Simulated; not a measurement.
## Single-point calculation of HfO2

System: HfO2 (Fm-3m, 3 atoms in the cell).
Method: DFT PBE, scalar-relativistic, plane waves, PAW, no spin polarisation.

The structure was built on a prototype by a generator; it need not be a known phase.

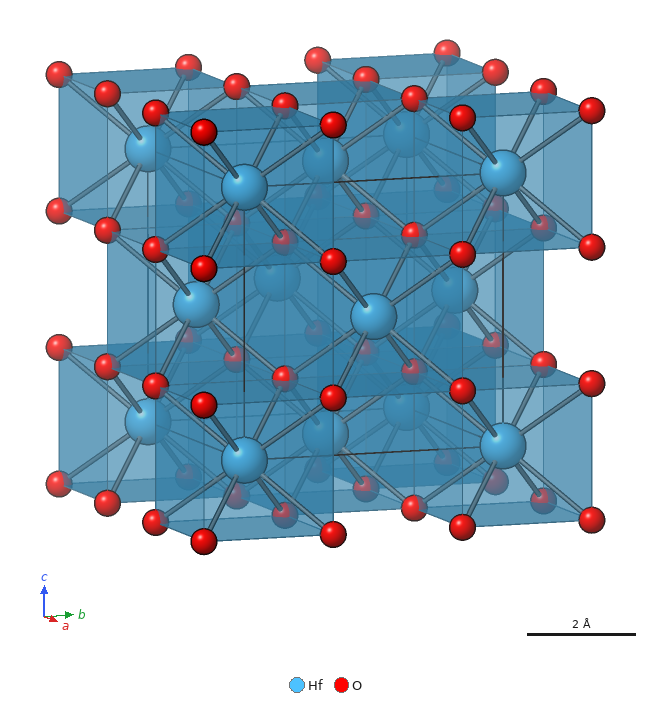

*The structure as given in the input (polyhedral view of the cell 4 times as large as that of the calculation, set on its symmetry axes, seen slightly off an axis; polyhedra are completed across the faces of the cell). An atom can appear more than once, as a periodic image.*

The input:
```yaml
crystal:
  lattice:
    - [0.0, 2.5575019374, 2.5575019374]
    - [2.5575019374, 0.0, 2.5575019374]
    - [2.5575019374, 2.5575019374, 0.0]
  atoms:
    - { symbol: Hf, position: [0.0, 0.0, 0.0] }
    - { symbol: O, position: [0.25, 0.25, 0.25] }
    - { symbol: O, position: [0.75, 0.75, 0.75] }
basis:
  ecutwfc: 420
kpoints:
  mp_grid: { grid: [6, 6, 6] }
hamiltonian:
  xc: pbe
scf:
  occupations: { method: gaussian, width: 0.1 }
output:
  forces: true
  stress: true
  eigenvalues: true
```

Launched with:
```bash
dft run input.yaml --threads 4 --pin off --max-ram 9216MiB --backend cpu --events-out ev --progress --plain --runs-dir out
```

The program's output:
```
Engine: dft, aarch64-unknown-linux-gnu
Pseudopotentials: kind: paw
Pseudopotential: Hf, paw, valence charge 26, recommended cutoff 420 eV (normal), Hf.paw
Pseudopotential: O, paw, valence charge 6, recommended cutoff 420 eV (normal), O.paw
Functional definition: PBE
  parameter kappa = 0.804
  parameter beta = 0.06672455060314922
  exchange = pbe_x(kappa = kappa, mu = beta*pi^2/3)
  correlation = pbe_c(beta = beta)
Crystal: 3 atoms, lattice volume = 33.456 Å³
Basis set: ecut = 420 eV, 645 PW (Γ), exchange–correlation on 50×50×50 points (8 copies of the dense FFT grid, shifted against one another)
Bands: 23, of which v1, the nominal top of the filled ones, is band 19 counted from 1 (18 counted from 0)
Symmetry: 48 space group operations
Space group: Fm-3m (ITA 225), of the structure as read, at distance tolerance 3.2e-5 Å
k-points: 16 of 216
Non-local potential: Hf, projectors of the file, l = 0: 3, l = 1: 2, l = 2: 2, l = 3: 3
Non-local potential: O, projectors of the file, l = 0: 2, l = 1: 2, l = 2: 1
PAW form: soft (Blöchl's): semilocal exchange-correlation on the pseudo side does not see the compensation charge
PAW one-centre angular grid: Hf, 590 points (default); XC on 64 Gauss nodes
PAW one-centre angular grid: O, 110 points (default); XC on 64 Gauss nodes
Initial density: superposition of atomic densities (neutral atoms: chi_scale 0, normalization atom), corrected by the library's trained network
Initial wavefunctions: pseudopotential atomic-orbital guess
Functional: x = pbe(κ = 0.804, μ = 0.2195149727645171), c = pbe(β = 0.06672455060314922)
SCF iter   1: F=—  HF=-16861.406416 eV  |F-HF|=—  |Δ(HF+E_count)|=         —  Δρ=2.41e-3  dr2=1.41e-3  ethr=1.77e-3  ⟨swp⟩=4.2  Hψ=1331  notcnv=0
preconditioner: auto → none  [insulator: Δε(μ)=3.739 eV  Ē_g=18.152 eV  σ=0.100 eV  W_gap=1.00  n_scr=14 (ndim 8)  ℏωp=38.5 eV  f_vac=0.066  D(μ)=0.00/eV (n_scr^D=0)  ε∞_Penn≈5.5]
SCF iter   2: F=—  HF=-16861.407352 eV  |F-HF|=—  |Δ(HF+E_count)|=   9.37e-4  Δρ=1.84e-3  dr2=8.18e-4  ethr=3.70e-6  ⟨swp⟩=2.0  Hψ=761  notcnv=0
SCF iter   3: F=—  HF=-16861.407241 eV  |F-HF|=—  |Δ(HF+E_count)|=   1.11e-4  Δρ=6.76e-4  dr2=5.72e-5  ethr=2.15e-6  ⟨swp⟩=2.0  Hψ=530  notcnv=0
SCF iter   4: F=—  HF=-16861.407521 eV  |F-HF|=—  |Δ(HF+E_count)|=   2.80e-4  Δρ=1.23e-4  dr2=4.22e-6  ethr=1.50e-7  ⟨swp⟩=2.0  Hψ=653  notcnv=0
SCF iter   5: F=—  HF=-16861.407520 eV  |F-HF|=—  |Δ(HF+E_count)|=   8.18e-7  Δρ=5.57e-5  dr2=6.83e-7  ethr=1.11e-8  ⟨swp⟩=2.4  Hψ=519  notcnv=0
SCF iter   6: F=-16861.407520 eV  HF=-16861.407520 eV  |F-HF|=4.76e-8  |Δ(HF+E_count)|=   1.04e-7  Δρ=1.55e-5  dr2=3.97e-8  ethr=2.63e-10  ⟨swp⟩=3.8  Hψ=1637  notcnv=0
SCF 1 converged in 6 iterations: F = -16861.407520 eV  dr2 = 3.97e-8
  greatest PAW one-centre occupation: 0.999 electrons in one spin orbital (limit 2), on the Hf atom at site 0 (counted from 0), in its partial waves of l = 3
```

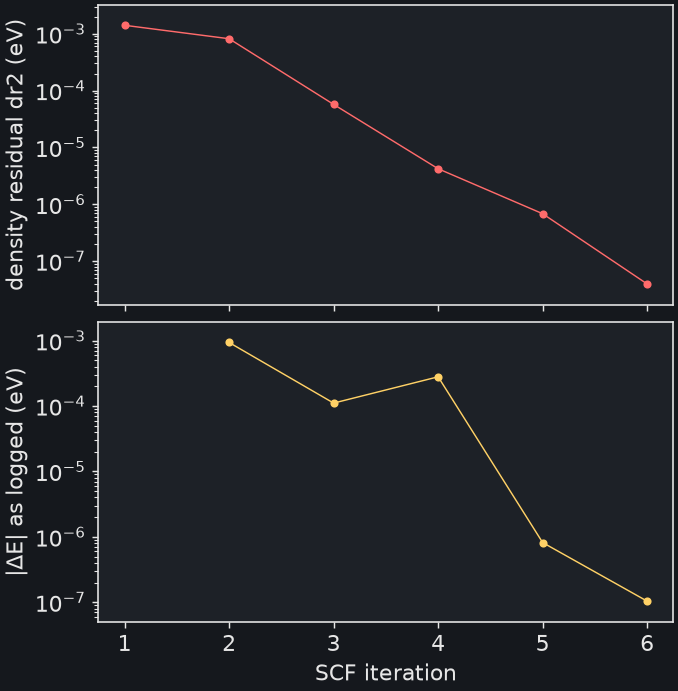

*Convergence of the self-consistent field: density residual dr2 and size of the energy change against the SCF iteration.*

The residual falls at every step.

```
SCF converged after 6 iterations
Free energy (F): -16861.407520 eV
Harris-Foulkes:  -16861.407520 eV  (|F-HF|=4.76e-8)
Internal energy: -16861.407520 eV  (E = F + TS)
E sigma→0 (E₀):  -16861.407520 eV
Fermi energy:    17.385013 eV
--- Per-component energies (eV) ---
  E_band       = 31.847550
  E_kinetic    = 769.824166
  E_local      = -5811.766817  (includes V_loc(G=0)·N_el)
  E_nonlocal   = -1147.590601
  E_hartree    = 2659.728115
  E_xc         = -447.324671
  E_vxc        = -454.250301  (∫ρ·V_xc dr)
  E_paw        = -7242.179783  (= ΣΔE_a)
  E_vpaw       = 1356.165923  (= ΣTr[D̂ρ^β])
  E_aug_tail   = 0.004955  (compensation charges beyond the density's cutoff)
  E_ewald      = -5642.102885
  E_smearing   = -0.000000  (= −TS)
  E_closure    = -0.000000  (closes the sum)
  Σ components = -16861.407520   (vs F -16861.407520, Δ=0.00e0)
--- Forces (eV/Å), atoms counted from 1 ---
  atom   1  Hf     0.00000000    -0.00000000    -0.00000000
  atom   2  O      0.00000000     0.00000000     0.00000000
  atom   3  O      0.00000000    -0.00000000     0.00000000
  max |Σ_I F_I| component: 4.05e-18 eV/Å
--- Stress (GPa, compression-positive) ---
       -2.461967       0.000000       0.000000
       -0.000000      -2.461967      -0.000000
       -0.000000      -0.000000      -2.461967
  P = ⅓ Tr σ = -2.4620 GPa (-24.620 kbar)
--- Band table (eV; the first three rows and the last of 16) ---
  k-point 0: bands = ["-45.6329", "-14.1575", "-14.1575", "-14.1575", "-3.0842", "-0.3481", "4.4655", "4.4655", "4.4655", "4.5268", "4.5268", "4.5268", "4.7218", "10.2960", "10.2960", "10.2960", "14.9189", "14.9189", "14.9189", "19.3478", "19.3478", "21.1023", "25.6339"]
  k-point 1: bands = ["-45.6299", "-14.2605", "-14.1689", "-14.1689", "-2.7544", "-0.5709", "4.4704", "4.4704", "4.4722", "4.5185", "4.5185", "4.5271", "4.6550", "10.5509", "10.5509", "10.9874", "14.1720", "14.4750", "14.4750", "19.7737", "19.7737", "22.0533", "24.6429"]
  k-point 2: bands = ["-45.6239", "-14.4560", "-14.1916", "-14.1916", "-2.1284", "-0.9036", "4.4762", "4.4762", "4.4905", "4.5077", "4.5077", "4.5275", "4.5686", "11.0665", "11.0665", "12.2791", "12.9984", "13.8808", "13.8808", "20.1188", "20.1188", "22.2129", "24.7293"]
  k-point 15: bands = ["-45.6168", "-14.4983", "-14.3471", "-14.2707", "-1.3280", "-1.1694", "4.4883", "4.4941", "4.4946", "4.4967", "4.5000", "4.5081", "4.5289", "9.7731", "11.2094", "12.5389", "13.4745", "14.0889", "15.3771", "19.8960", "20.7525", "22.1133", "22.7877"]
```

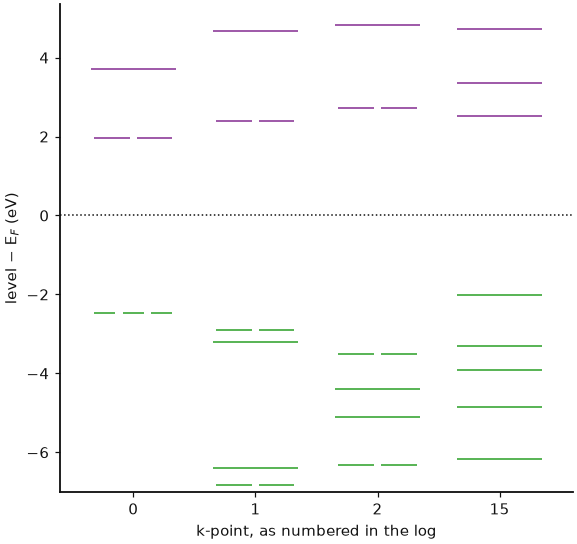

*Kohn–Sham levels near the Fermi level (dotted) at the few k-points that the log prints; levels within 0.02 eV of each other stand side by side.*

Among these points the highest filled and lowest empty levels are 3.97 eV apart; the gap on the full mesh, 3.72 eV, has an edge at a point that isn't printed.

Key numbers:

```tsv
quantity	value
outcome	converged
space group (tolerance 0.01 Å)	Fm-3m (225)
electrons treated	38
free energy	−16861.4075 eV
Fermi energy	17.385 eV
gap on the k-point mesh	3.72 eV
pressure	−2.46 GPa
largest force (length of the vector)	under 0.001 eV/Å
hardware	4 threads of Arm Neoverse V2, 24 GiB of memory available, shared host
peak memory	0.29 GiB
```

Remarks:

Spin–orbit coupling is left out, which matters for Hf.

Time and hardware: the PBE single point behind this (3 atoms in its input) took 0.39 s of wall time on 4 threads of Arm Neoverse V2. The machine was shared, and the program was a development build.
